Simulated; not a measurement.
**Si18N24F: single-point calculation (part 1 of 2)**

The run: single-point calculation of Si18N24F (defect cell, 43 atoms in the cell). Method and program: DFT, HSE06, PAW, plane waves (unnamed code).

Figures and captions count atoms from 1; the log counts them from 0 in places.

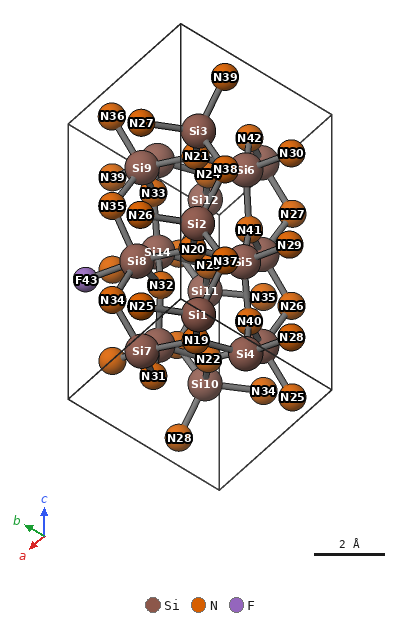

**Figure 1.** The structure as given in the input (ball-and-stick view of the cell of the calculation, seen at an oblique angle; atoms are numbered from 1 in the order of the input). An atom can appear more than once, as a periodic image.

Input:
```yaml
crystal:
  lattice:
    - [7.624715, 0.000000, 0.000000]
    - [-3.812357, 6.603197, 0.000000]
    - [0.000000, 0.000000, 8.731299]
  atoms:
    - { symbol: Si, position: [0.166484, 0.758502, 0.083060] }
    - { symbol: Si, position: [0.173712, 0.759925, 0.416536] }
    - { symbol: Si, position: [0.166250, 0.758327, 0.749984] }
    - { symbol: Si, position: [0.228486, 0.399355, 0.082589] }
    - { symbol: Si, position: [0.236074, 0.408427, 0.416424] }
    - { symbol: Si, position: [0.228223, 0.399370, 0.750309] }
    - { symbol: Si, position: [0.585361, 0.819542, 0.082896] }
    - { symbol: Si, position: [0.613883, 0.832295, 0.416389], spin: 0.2 }
    - { symbol: Si, position: [0.585309, 0.819431, 0.750041] }
    - { symbol: Si, position: [0.822746, 0.225600, 0.247838] }
    - { symbol: Si, position: [0.822588, 0.225675, 0.584907] }
    - { symbol: Si, position: [0.821501, 0.225419, 0.916348] }
    - { symbol: Si, position: [0.762873, 0.582979, 0.247329], spin: 0.2 }
    - { symbol: Si, position: [0.762369, 0.582726, 0.585847], spin: 0.2 }
    - { symbol: Si, position: [0.760741, 0.587179, 0.916527] }
    - { symbol: Si, position: [0.401020, 0.165129, 0.249685] }
    - { symbol: Si, position: [0.400390, 0.164997, 0.583241] }
    - { symbol: Si, position: [0.400179, 0.165334, 0.916502] }
    - { symbol: N, position: [0.325917, 0.658088, 0.081513] }
    - { symbol: N, position: [0.340391, 0.667938, 0.416627] }
    - { symbol: N, position: [0.325784, 0.658156, 0.751357] }
    - { symbol: N, position: [0.662228, 0.324649, 0.246432] }
    - { symbol: N, position: [0.661366, 0.324339, 0.586627] }
    - { symbol: N, position: [0.661400, 0.326367, 0.916538] }
    - { symbol: N, position: [0.321851, 0.021494, 0.082837] }
    - { symbol: N, position: [0.326364, 0.023736, 0.416506] }
    - { symbol: N, position: [0.321490, 0.021369, 0.750104] }
    - { symbol: N, position: [0.967280, 0.292612, 0.082099] }
    - { symbol: N, position: [0.969321, 0.303190, 0.416368] }
    - { symbol: N, position: [0.967076, 0.292849, 0.750664] }
    - { symbol: N, position: [0.694007, 0.664435, 0.083739] }
    - { symbol: N, position: [0.670285, 0.631574, 0.416635], spin: 0.2 }
    - { symbol: N, position: [0.693655, 0.664148, 0.749523] }
    - { symbol: N, position: [0.653172, 0.965932, 0.245336] }
    - { symbol: N, position: [0.654019, 0.965792, 0.587492] }
    - { symbol: N, position: [0.662190, 0.963098, 0.916416] }
    - { symbol: N, position: [0.024091, 0.689060, 0.250748] }
    - { symbol: N, position: [0.023666, 0.688858, 0.582190] }
    - { symbol: N, position: [0.021704, 0.691204, 0.916508] }
    - { symbol: N, position: [0.298533, 0.325380, 0.249728] }
    - { symbol: N, position: [0.298164, 0.325329, 0.583103] }
    - { symbol: N, position: [0.297828, 0.324018, 0.916329] }
    - { symbol: F, position: [0.906124, 0.954697, 0.415412], spin: 0.2 }
  symmetry: { detect: false }
kpoints:
  mp_grid: { grid: [1, 1, 1], shift: [0.25, 0.25, 0.25] }
hamiltonian:
  xc: hse06
magnetization:
  spin_polarized: true
scf:
  occupations: { method: fermi_dirac, width: 0.01 }
output:
  forces: true
  eigenvalues: true
  populations: true
  eigenstates: { kpoints: [[0.25, 0.25, 0.25]], e_range: [-6.0, 6.0], localisation: true }
```

Machine: 1 × NVIDIA H100 80GB HBM3, 4 threads of AMD EPYC, 65 GiB of memory available, shared host.

Launched with:
```bash
dft run in.yaml --threads 4 --pin off --max-ram 61750MiB --runs-dir r --events-out ev --progress --plain --backend cuda --devices 0, --max-vram 37GiB
```

Output:
```
Pseudopotentials: kind: paw
Functional definition: HSE06
  parameter a = 0.25
  parameter omega = 0.11/bohr
  exchange = pbe_x - a*pbe_x_sr(omega) + a*exact_x_sr(omega)
  correlation = pbe_c
Crystal: 43 atoms, lattice volume = 439.599 Å³
Basis set: ecut = 420 eV, 8663 PW (Γ), exchange–correlation on 108×108×120 points (8 copies of the dense FFT grid, shifted against one another)
Bands: 143, of which v1, the nominal top of the filled ones, is band 100 counted from 1 (99 counted from 0)
Symmetry: 1 space group operations
k-points: 1
Non-local potential: Si, projectors of the file, l = 0: 2, l = 1: 2, l = 2: 2
Non-local potential: N, projectors of the file, l = 0: 2, l = 1: 2, l = 2: 1
Non-local potential: F, projectors of the file, l = 0: 2, l = 1: 2, l = 2: 1
PAW form: soft (Blöchl's): semilocal exchange-correlation on the pseudo side does not see the compensation charge
PAW frozen core: Si, regenerated for the run's functional, and the local potential with it (the file was generated under x = pbe(κ = 0.804, μ = 0.2195149727645171), c = pbe(β = 0.06672455060314922))
PAW frozen core: N, regenerated for the run's functional, and the local potential with it (the file was generated under x = pbe(κ = 0.804, μ = 0.2195149727645171), c = pbe(β = 0.06672455060314922))
PAW frozen core: F, regenerated for the run's functional, and the local potential with it (the file was generated under x = pbe(κ = 0.804, μ = 0.2195149727645171), c = pbe(β = 0.06672455060314922))
PAW one-centre angular grid: Si, 110 points (default); XC on 64 Gauss nodes
PAW one-centre angular grid: N, 110 points (default); XC on 64 Gauss nodes
PAW one-centre angular grid: F, 110 points (default); XC on 64 Gauss nodes
Initial density: superposition of atomic densities (chi_scale 0.1, normalization cell, long waves kept (reshape's long-wave potential 0.67 eV rms))
Starting moments: Σ|m| = 1 μB on 5 of 43 sites
Initial wavefunctions: pseudopotential atomic-orbital guess
Functional: x = pbe(κ = 0.804, μ = 0.2195149727645171), c = pbe(β = 0.06672455060314922), warm-up for x = pbe(κ = 0.804, μ = 0.2195149727645171) + 0.25 (exact − pbe) at short range (hse, ω = 0.20786987370883472 Å⁻¹), c = pbe(β = 0.06672455060314922); HSE06 as pw.x's `hse` composes it (authors' and Libxc's form: `xc: wpbeh`)
SCF iter   1: F=—  HF=-21558.896451 eV  |F-HF|=—  |Δ(HF+E_count)|=         —  Δρ=1.15e-1 (↑1.11e-1 ↓1.15e-1)  dr2=2.99e2  dr2_m=1.14e-1  M=0.878 μB ∫|m|=0.948 μB  β_m=0.30  ethr=1.00e-1  ⟨swp⟩=5.0  Hψ=1017  notcnv=0
preconditioner: auto → none  [insulator: Δε(μ)=0.053 eV  Ē_g=15.284 eV  σ=0.010 eV  W_gap=0.87  n_scr=108 (ndim 8)  ℏωp=25.0 eV  f_vac=0.007  D(μ)=12.74/eV (n_scr^D=84)]
SCF iter   2: F=—  HF=-21533.179653 eV  |F-HF|=—  |Δ(HF+E_count)|=    2.57e1  Δρ=6.52e-2 (↑5.81e-2 ↓6.52e-2)  dr2=6.80e1  dr2_m=9.54e-2  M=0.170 μB ∫|m|=0.259 μB  β_m=0.30  ethr=1.00e-1  ⟨swp⟩=5.0  Hψ=867  notcnv=0
preconditioner: auto → Kerker (q_TF=auto, 2.391 Å⁻¹)  [metal: Δε(μ)=0.007 eV  Ē_g=14.645 eV  σ=0.010 eV  W_gap=0.17  n_scr=108 (ndim 8)  ℏωp=24.9 eV  f_vac=0.014  D(μ)=48.56/eV (n_scr^D=684)]
spin=Collinear: Kerker preconditioning applied to the charge; magnetization (m = ρ↑ − ρ↓) channel mixes plain (no charge-response kernel on spin).
SCF iter   3: F=—  HF=-21518.901137 eV  |F-HF|=—  |Δ(HF+E_count)|=    1.43e1  Δρ=4.04e-2 (↑3.62e-2 ↓4.04e-2)  dr2=2.99e1  dr2_m=5.76e-2  M=0.392 μB ∫|m|=0.432 μB  β_m=0.30  ethr=3.42e-2  ⟨swp⟩=3.0  Hψ=599  notcnv=0
SCF iter   4: F=—  HF=-21519.379049 eV  |F-HF|=—  |Δ(HF+E_count)|=   4.78e-1  Δρ=6.63e-2 (↑4.64e-2 ↓6.63e-2)  dr2=4.61e1  dr2_m=7.53e-1  M=0.992 μB ∫|m|=1.034 μB  β_m=0.30  ethr=1.50e-2  ⟨swp⟩=7.0  Hψ=809  notcnv=0
SCF iter   5: F=—  HF=-21511.520416 eV  |F-HF|=—  |Δ(HF+E_count)|=    7.86e0  Δρ=1.67e-2 (↑1.06e-2 ↓1.67e-2)  dr2=4.01e0  dr2_m=1.25e-1  M=0.891 μB ∫|m|=0.912 μB  β_m=0.30  ethr=1.50e-2  ⟨swp⟩=5.0  Hψ=794  notcnv=0
SCF iter   6: F=—  HF=-21511.733807 eV  |F-HF|=—  |Δ(HF+E_count)|=   2.13e-1  Δρ=2.72e-2 (↑1.31e-2 ↓2.72e-2)  dr2=5.27e0  dr2_m=3.19e-1  M=1.000 μB ∫|m|=1.048 μB  β_m=0.30  ethr=2.02e-3  ⟨swp⟩=6.5  Hψ=800  notcnv=0
SCF iter   7: F=—  HF=-21511.111467 eV  |F-HF|=—  |Δ(HF+E_count)|=   6.22e-1  Δρ=1.88e-2 (↑6.01e-3 ↓1.88e-2)  dr2=3.67e0  dr2_m=2.03e-1  M=0.686 μB ∫|m|=0.745 μB  β_m=0.30  ethr=2.02e-3  ⟨swp⟩=5.0  Hψ=755  notcnv=0
SCF iter   8: F=—  HF=-21510.926403 eV  |F-HF|=—  |Δ(HF+E_count)|=   1.85e-1  Δρ=7.39e-3 (↑4.10e-3 ↓7.39e-3)  dr2=3.83e-1  dr2_m=7.12e-2  M=1.000 μB ∫|m|=1.037 μB  β_m=0.30  ethr=1.85e-3  ⟨swp⟩=2.0  Hψ=572  notcnv=0
SCF iter   9: F=—  HF=-21510.933911 eV  |F-HF|=—  |Δ(HF+E_count)|=   7.51e-3  Δρ=5.95e-3 (↑2.65e-3 ↓5.95e-3)  dr2=2.39e-1  dr2_m=4.77e-2  M=1.000 μB ∫|m|=1.047 μB  β_m=0.30  ethr=1.93e-4  ⟨swp⟩=6.0  Hψ=671  notcnv=0
Mixer restart at iter 9: flushing history
spin-set hold released at iteration 9 (site moments contracting): the magnetisation degrees of freedom join the quasi-Newton model from the next iteration; the mixer history was flushed
SCF iter  10: F=—  HF=-21510.925447 eV  |F-HF|=—  |Δ(HF+E_count)|=   8.46e-3  Δρ=4.14e-3 (↑2.02e-3 ↓4.14e-3)  dr2=1.24e-1  dr2_m=2.67e-2  M=1.000 μB ∫|m|=1.054 μB  β_m=0.60  ethr=1.20e-4  ⟨swp⟩=2.0  Hψ=572  notcnv=0
SCF iter  11: F=—  HF=-21510.929520 eV  |F-HF|=—  |Δ(HF+E_count)|=   4.07e-3  Δρ=1.16e-3 (↑1.05e-3 ↓1.16e-3)  dr2=3.30e-2  dr2_m=1.23e-3  M=1.000 μB ∫|m|=1.073 μB  β_m=0.63  ethr=6.25e-5  ⟨swp⟩=7.0  Hψ=724  notcnv=0
SCF iter  12: F=—  HF=-21510.928223 eV  |F-HF|=—  |Δ(HF+E_count)|=   1.30e-3  Δρ=6.00e-4 (↑4.18e-4 ↓6.00e-4)  dr2=1.30e-2  dr2_m=1.24e-4  M=1.000 μB ∫|m|=1.086 μB  β_m=0.67  ethr=1.66e-5  ⟨swp⟩=6.5  Hψ=696  notcnv=0  defer=1
SCF iter  13: F=—  HF=-21510.927923 eV  |F-HF|=—  |Δ(HF+E_count)|=   3.00e-4  Δρ=7.15e-4 (↑2.38e-4 ↓7.15e-4)  dr2=4.59e-3  dr2_m=5.86e-4  M=1.000 μB ∫|m|=1.090 μB  β_m=0.84  ethr=6.51e-6  ⟨swp⟩=7.5  Hψ=745  notcnv=0  defer=3
SCF iter  14: F=—  HF=-21510.928587 eV  |F-HF|=—  |Δ(HF+E_count)|=   6.63e-4  Δρ=2.59e-4 (↑1.98e-4 ↓2.59e-4)  dr2=1.84e-3  dr2_m=1.85e-5  M=1.000 μB ∫|m|=1.088 μB  β_m=0.77  ethr=2.31e-6  ⟨swp⟩=6.5  Hψ=713  notcnv=0  defer=1
SCF iter  15: F=—  HF=-21510.928623 eV  |F-HF|=—  |Δ(HF+E_count)|=   3.61e-5  Δρ=1.08e-4 (↑8.47e-5 ↓1.08e-4)  dr2=6.90e-4  dr2_m=4.93e-6  M=1.000 μB ∫|m|=1.088 μB  β_m=0.89  ethr=9.25e-7  ⟨swp⟩=4.0  Hψ=586  notcnv=0  defer=1
SCF iter  16: F=—  HF=-21510.928663 eV  |F-HF|=—  |Δ(HF+E_count)|=   4.01e-5  Δρ=1.30e-4 (↑6.85e-5 ↓1.30e-4)  dr2=2.18e-4  dr2_m=1.17e-5  M=1.000 μB ∫|m|=1.088 μB  β_m=0.82  ethr=3.47e-7  ⟨swp⟩=4.5  Hψ=588  notcnv=0  defer=1
SCF iter  17: F=—  HF=-21510.928648 eV  |F-HF|=—  |Δ(HF+E_count)|=   1.44e-5  Δρ=4.99e-5 (↑1.98e-5 ↓4.99e-5)  dr2=3.74e-5  dr2_m=2.58e-6  M=1.000 μB ∫|m|=1.088 μB  β_m=0.91  ethr=1.09e-7  ⟨swp⟩=5.5  Hψ=544  notcnv=0  defer=3
SCF iter  18: F=—  HF=-21510.928648 eV  |F-HF|=—  |Δ(HF+E_count)|=   4.50e-7  Δρ=2.84e-5 (↑1.92e-5 ↓2.84e-5)  dr2=1.61e-5  dr2_m=3.47e-7  M=1.000 μB ∫|m|=1.088 μB  β_m=0.85  ethr=1.88e-8  ⟨swp⟩=3.5  Hψ=579  notcnv=0
SCF iter  19: F=—  HF=-21510.928646 eV  |F-HF|=—  |Δ(HF+E_count)|=   2.04e-6  Δρ=1.46e-5 (↑7.82e-6 ↓1.46e-5)  dr2=4.68e-6  dr2_m=1.11e-7  M=1.000 μB ∫|m|=1.088 μB  β_m=0.87  ethr=8.12e-9  ⟨swp⟩=3.0  Hψ=524  notcnv=0
SCF iter  20: F=-21510.928644 eV  HF=-21510.928645 eV  |F-HF|=7.62e-7  |Δ(HF+E_count)|=   7.31e-7  Δρ=7.34e-6 (↑3.90e-6 ↓7.34e-6)  dr2=9.89e-7  dr2_m=2.79e-8  M=1.000 μB ∫|m|=1.088 μB  ethr=2.35e-9  ⟨swp⟩=3.0  Hψ=501  notcnv=0
Initial density: handed on by an earlier stage of this run
Starting moments: Σ|m| = 1 μB on 5 of 43 sites; this step starts from the density that it was given
Initial wavefunctions: those handed on with the density
Functional: x = pbe(κ = 0.804, μ = 0.2195149727645171) + 0.25 (exact − pbe) at short range (hse, ω = 0.20786987370883472 Å⁻¹), c = pbe(β = 0.06672455060314922); HSE06 as pw.x's `hse` composes it (authors' and Libxc's form: `xc: wpbeh`)
Exchange kernel: α = 0.2500, screened, ω = 0.2079 Å⁻¹, Wigner–Seitz truncation, v(0) = 745.9571 eV·Å³, q-mesh 1×1×1, nearest image of the exchange supercell L = 7.62 Å, pair-density grid 36×36×45, without the augmentation charges, whose exchange is taken in its separable form (sized by the pseudopotential files, 45×45×60 at the most)
Frozen-core exchange: fock
preconditioner: auto → none  [insulator: Δε(μ)=1.029 eV  Ē_g=16.545 eV  σ=0.010 eV  W_gap=1.00  n_scr=108 (ndim 8)  ℏωp=25.0 eV  f_vac=0.025  D(μ)=0.00/eV (n_scr^D=0)]
SCF iter   5: F=—  HF=-21520.288456 eV  |F-HF|=—  |Δ(HF+E_count)|=   2.95e-3  Δρ=8.75e-4 (↑2.80e-4 ↓8.75e-4)  dr2=6.80e-3  dr2_m=7.45e-4  M=1.000 μB ∫|m|=1.166 μB  β_m=0.59  ethr=4.97e-9  ⟨swp⟩=6.0  Hψ=1310  notcnv=0
SCF iter   6: F=—  HF=-21520.287389 eV  |F-HF|=—  |Δ(HF+E_count)|=   1.07e-3  Δρ=2.21e-4 (↑1.27e-4 ↓2.21e-4)  dr2=2.44e-4  dr2_m=9.08e-5  M=1.000 μB ∫|m|=1.166 μB  β_m=0.56  ethr=4.97e-9  ⟨swp⟩=5.0  Hψ=1266  notcnv=0
SCF iter   7: F=-21520.287345 eV  HF=-21520.287360 eV  |F-HF|=1.48e-5  |Δ(HF+E_count)|=   2.92e-5  Δρ=9.21e-5 (↑6.46e-5 ↓9.21e-5)  dr2=3.64e-5  dr2_m=2.22e-5  M=1.000 μB ∫|m|=1.167 μB  ethr=4.97e-9  ⟨swp⟩=6.0  Hψ=828  notcnv=0
SCF 2 stopped early in 7 iterations: F = -21520.287345 eV  dr2 = 3.64e-5
  Residual-converged pass: ⟨swp⟩=3.0  Hψ=635  notcnv=0  max |occ|·‖R‖ = 4.8e-6 eV (tolerance 6.7e-6 eV)  dr2=3.64e-5  dr2_m=2.22e-5  dr2_onsite=3.61e-6  max |Δocc| = 0.0e0
  greatest PAW one-centre occupation: 0.940 electrons in one spin orbital (limit 2), on the F atom at site 42 (counted from 0), in its partial waves of l = 0
hybrid outer 1: dexx = +1.437e-1 eV, tail = 1.70e-4 eV
```

Timing: the HSE06 single point behind this (43 atoms in its input) took 43 s of wall time on one NVIDIA H100 GPU, with 4 threads of AMD EPYC 7R13. The machine was shared with other jobs. The unnamed code was a development build.
